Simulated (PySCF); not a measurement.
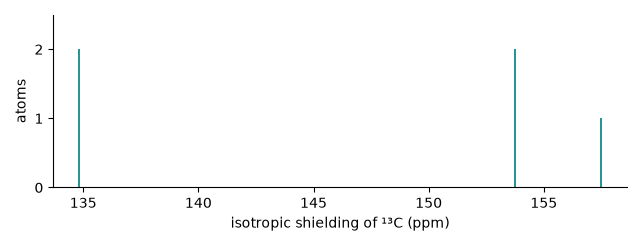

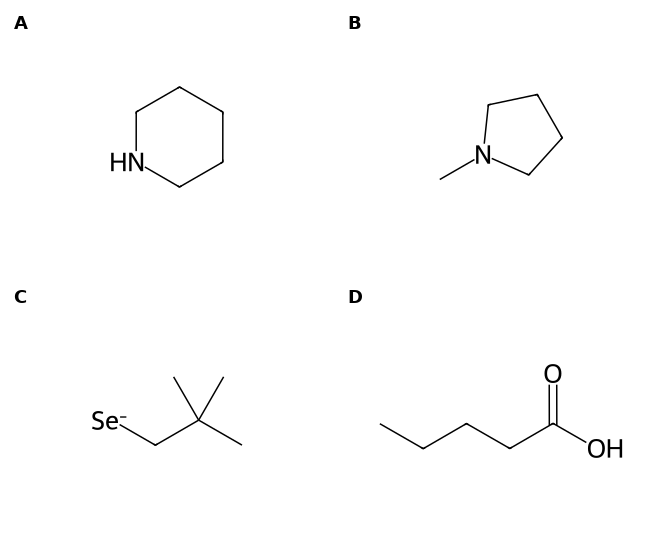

The sticks are computed shieldings of one of the molecules, for one fixed geometry (GFN2-xTB) with near-equal lines merged to their mean. Low shielding means a high chemical shift. Method: GIAO PBE0/pcSseg-1 NMR shielding, non-relativistic, gas phase (PySCF 2.14.0).

> Which molecule gives this pattern?

A, `C1CCNCC1`. Its 5 C atoms give lines at 134.8 (2 atoms), 153.7 (2 atoms), 157.5 ppm.

Cost: 4 timed runs behind this (PBE0/pcSseg-1 NMR shielding; inputs of 17 atoms) needed 17 to 23 s of wall time each, on one thread (processor not recorded).
